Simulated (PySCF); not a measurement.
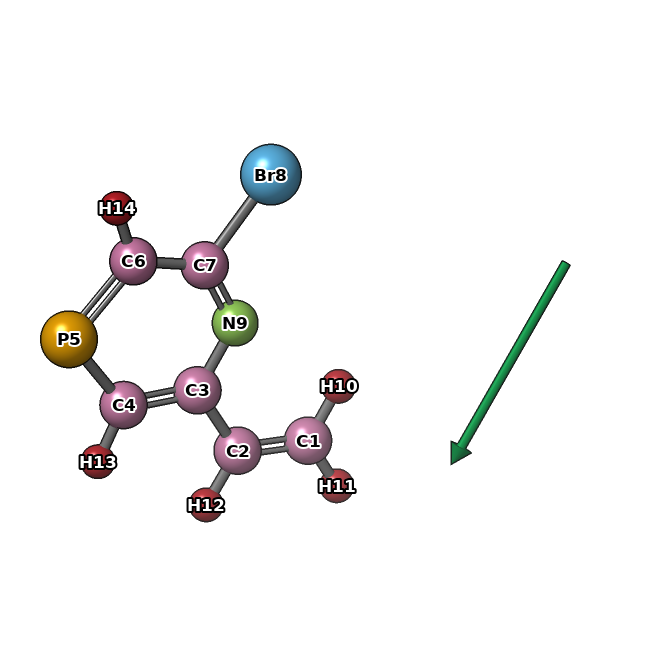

The arrow beside the molecule shows the direction of the dipole moment, from the negative to the positive end (its length means nothing). The geometry was computed by an optimisation with GFN2-xTB. No frequency run is at hand to confirm it as a minimum. Method: ωB97X-D/def2-SVPD, gas phase (PySCF 2.14.0).

### How large is the dipole moment?

2.35 D; it points from the side of Br8 to the side of H12, H13 (the outermost atoms at the two ends).

The geometry is semi-empirical. Around Br, P such bond lengths and angles can be off by a tenth of an ångström or more and by several degrees, and values that hang on the shape move with them.

Timing: the TDDFT wB97X-D/def2-SVPD run behind this (14 atoms in its input) took 61 s on one thread of Arm Neoverse V2, with a peak memory of 1.1 GiB. The host was shared with other jobs.
